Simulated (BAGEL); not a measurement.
# F3HSi (SMILES F[SiH](F)F): RASCI/ANO-RCC-VDZP (DKH2, density fitting with tzvpp-jkfit, Cartesian functions, max holes 2, max particles 2, ras first 17, ras sizes (3, 5, 5))

Aim: the energy difference between two shapes of F3HSi at RASCI/ANO-RCC-VDZP (DKH2, density fitting with tzvpp-jkfit, Cartesian functions, max holes 2, max particles 2, ras first 17, ras sizes (3, 5, 5)), from 2 runs. 

The results are computed with BAGEL 1.2.2.

## Step 1: The system as given

F3HSi: 5 atoms, total charge 0, spin state singlet. SMILES: `F[SiH](F)F`. The coordinates come from a PBE0-D4/def2-TZVP relaxation.

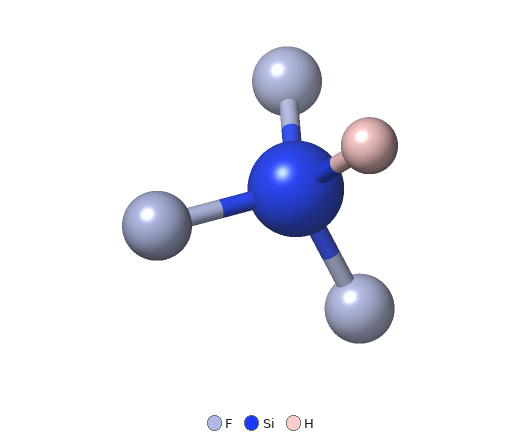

The structure, seen from a chosen angle (fluorine light blue, silicon blue, hydrogen pink).

## Step 2: The energy at RASCI/ANO-RCC-VDZP (DKH2, density fitting with tzvpp-jkfit, Cartesian functions, max holes 2, max particles 2, ras first 17, ras sizes (3, 5, 5))

Contents of rasci.json:

```json
{ "bagel" : [

{
  "title" : "molecule",
  "basis" : "ano-rcc-vdzp.json",
  "df_basis" : "tzvpp-jkfit",
  "angstrom" : true,
  "cartesian" : true,
  "dkh" : true,
  "finite_nucleus" : true,
  "geometry" : [
    { "atom" : "F", "xyz" : [      -0.447100,      -0.082200,       1.491300 ] },
    { "atom" : "Si", "xyz" : [       0.040700,       0.001700,      -0.001800 ] },
    { "atom" : "F", "xyz" : [      -0.597100,       1.281400,      -0.657200 ] },
    { "atom" : "F", "xyz" : [      -0.495900,      -1.263300,      -0.767200 ] },
    { "atom" : "H", "xyz" : [       1.499400,       0.062400,      -0.065100 ] }
  ]
},

{
  "title" : "hf"
},

{
  "title" : "ras",
  "nstate" : 3,
  "active" : [[17, 18, 19], [20, 21, 22, 23, 24], [25, 26, 27, 28, 29]],
  "max_holes" : 2,
  "max_particles" : 2,
  "thresh" : 1.0e-7
}

]}
```

The basis set ANO-RCC-VDZP is read from a file made from the Basis Set Exchange's data (not shown).

Launch:

```console
$ BAGEL_NUM_THREADS=1 BAGEL rasci.json > rasci.out
```

Standard output:

```text
* using 1 threads per process

  ===============================================================
  ===============================================================

  Cartesian basis functions are used
  *** Geometry ***

  { "atom" : "F", "xyz" : [     -0.844897,     -0.155335,      2.818149 ] },
  { "atom" : "Si", "xyz" : [      0.076912,      0.003213,     -0.003402 ] },
  { "atom" : "F", "xyz" : [     -1.128355,      2.421495,     -1.241928 ] },
  { "atom" : "F", "xyz" : [     -0.937115,     -2.387291,     -1.449798 ] },
  { "atom" : "H", "xyz" : [      2.833455,      0.117919,     -0.123021 ] },

  Number of auxiliary basis functions:      454

  Since a DF basis is specified, we compute 2- and 3-index integrals:
    o Being stored without compression. Storage requirement is 0.017 GB

  Number of basis functions:       69
  Number of electrons      :       42

[... 15 lines left out ...]
    * SCF iteration converged.
[... 1 line left out ...]
    * Permanent dipole moment:
[... 147 lines left out ...]
     * ci vector   0, <S^2> = -0.0000, E =     -587.13779769
       222-22...-.....     0.9959989998

     * ci vector   1, <S^2> = 0.0000, E =     -586.67773834
       222-2a.b.-.....    -0.5248177623
       222-2b.a.-.....    -0.5248177623
       222-2a..b-.....    -0.4261937887
       222-2b..a-.....    -0.4261937887
       222-2a...-..b..     0.1097658588
       222-2b...-..a..     0.1097658588
       2a2-22...-b....     0.0756184136
       2b2-22...-a....     0.0756184136
       222-2a...-...b.    -0.0743442060
       222-2b...-...a.    -0.0743442060

     * ci vector   2, <S^2> = -0.0000, E =     -586.67745826
       222-2a..b-.....     0.5246716100
       222-2b..a-.....     0.5246716100
       222-2a.b.-.....    -0.4260098303
       222-2b.a.-.....    -0.4260098303
       222-2a...-...b.     0.1107201598
       222-2b...-...a.     0.1107201598
       22b-22...-a....    -0.0752109922
       22a-22...-b....    -0.0752109922
       222-2a...-..b..     0.0745833927
       222-2b...-..a..     0.0745833927
       222-b2.a.-.....     0.0500949316
       222-a2.b.-.....     0.0500949316

    * METHOD: RAS                                  7.88

  ===============================================================
```

It took 9.3 s on 1 thread of Arm Neoverse V1, shared host; peak memory 0.14 GiB.

The roots found:

| excited state | energy (eV) |
| --- | --- |
| 1 | 12.519 |
| 2 | 12.526 |

## Step 3: The distorted shape, same level

Contents of calc.json:

```json
{ "bagel" : [

{
  "title" : "molecule",
  "basis" : "ano-rcc-vdzp.json",
  "df_basis" : "tzvpp-jkfit",
  "angstrom" : true,
  "cartesian" : true,
  "dkh" : true,
  "finite_nucleus" : true,
  "geometry" : [
    { "atom" : "F", "xyz" : [      -0.471344,      -0.126023,       1.431976 ] },
    { "atom" : "Si", "xyz" : [       0.067100,      -0.036938,       0.049667 ] },
    { "atom" : "F", "xyz" : [      -0.608718,       1.318940,      -0.647880 ] },
    { "atom" : "F", "xyz" : [      -0.497485,      -1.266121,      -0.727915 ] },
    { "atom" : "H", "xyz" : [       1.503034,       0.077135,      -0.059623 ] }
  ]
},

{
  "title" : "hf"
},

{
  "title" : "ras",
  "nstate" : 3,
  "active" : [[17, 18, 19], [20, 21, 22, 23, 24], [25, 26, 27, 28, 29]],
  "max_holes" : 2,
  "max_particles" : 2,
  "thresh" : 1.0e-7
}

]}
```

The basis set ANO-RCC-VDZP is read from a file made from the Basis Set Exchange's data (not shown).

Launch:

```console
$ BAGEL_NUM_THREADS=1 BAGEL calc.json > calc.out
```

Standard output:

```text
* using 1 threads per process

  ===============================================================
  ===============================================================

  Cartesian basis functions are used
  *** Geometry ***

  { "atom" : "F", "xyz" : [     -0.890711,     -0.238149,      2.706042 ] },
  { "atom" : "Si", "xyz" : [      0.126801,     -0.069803,      0.093857 ] },
  { "atom" : "F", "xyz" : [     -1.150310,      2.492435,     -1.224316 ] },
  { "atom" : "F", "xyz" : [     -0.940110,     -2.392622,     -1.375560 ] },
  { "atom" : "H", "xyz" : [      2.840323,      0.145764,     -0.112671 ] },

  Number of auxiliary basis functions:      454

  Since a DF basis is specified, we compute 2- and 3-index integrals:
    o Being stored without compression. Storage requirement is 0.017 GB

  Number of basis functions:       69
  Number of electrons      :       42

[... 15 lines left out ...]
    * SCF iteration converged.
[... 1 line left out ...]
    * Permanent dipole moment:
[... 203 lines left out ...]
     * ci vector   2, <S^2> = 0.0000, E =     -586.66792863
       222-2a..b-.....     0.4990855026
       222-2b..a-.....     0.4990855025
       222-2b.a.-.....     0.4118903690
       222-2a.b.-.....     0.4118903689
       222-2b...-a....     0.1548868010
       222-2a...-b....     0.1548868010
       222-2b...-..a..     0.1279503654
       222-2a...-..b..     0.1279503654
       222-a2..b-.....     0.0732905896
       222-b2..a-.....     0.0732905896
       222-a2...-b....    -0.0632200957
       222-b2...-a....    -0.0632200957
       22b-22...-a....     0.0626433581
       22a-22...-b....     0.0626433581
       222-2ba..-.....     0.0622390765
       222-2ab..-.....     0.0622390765
       2a2-22...-b....     0.0566814748
       2b2-22...-a....     0.0566814748

    * METHOD: RAS                                  9.95

  ===============================================================
```

It took 12 s on 1 thread of Arm Neoverse V1, shared host; peak memory 0.14 GiB.

The roots found:

| excited state | energy (eV) |
| --- | --- |
| 1 | 12.406 |
| 2 | 12.465 |

## Step 4: What came out

At RASCI/ANO-RCC-VDZP (DKH2, density fitting with tzvpp-jkfit, Cartesian functions, max holes 2, max particles 2, ras first 17, ras sizes (3, 5, 5)):

```
                                        quantity          value
    first shape: energy of the lowest of 3 roots  -587.13780 Eh
           first shape: lowest excitation energy       12.52 eV
distorted shape: energy of the lowest of 3 roots  -587.12602 Eh
       distorted shape: lowest excitation energy       12.41 eV
          energy change with the atoms displaced       0.320 eV
```

What this shows: With the atoms displaced the energy rises by 0.32 eV (7.4 kcal/mol). The first shape isn't relaxed at this level, so the change isn't measured from a minimum.
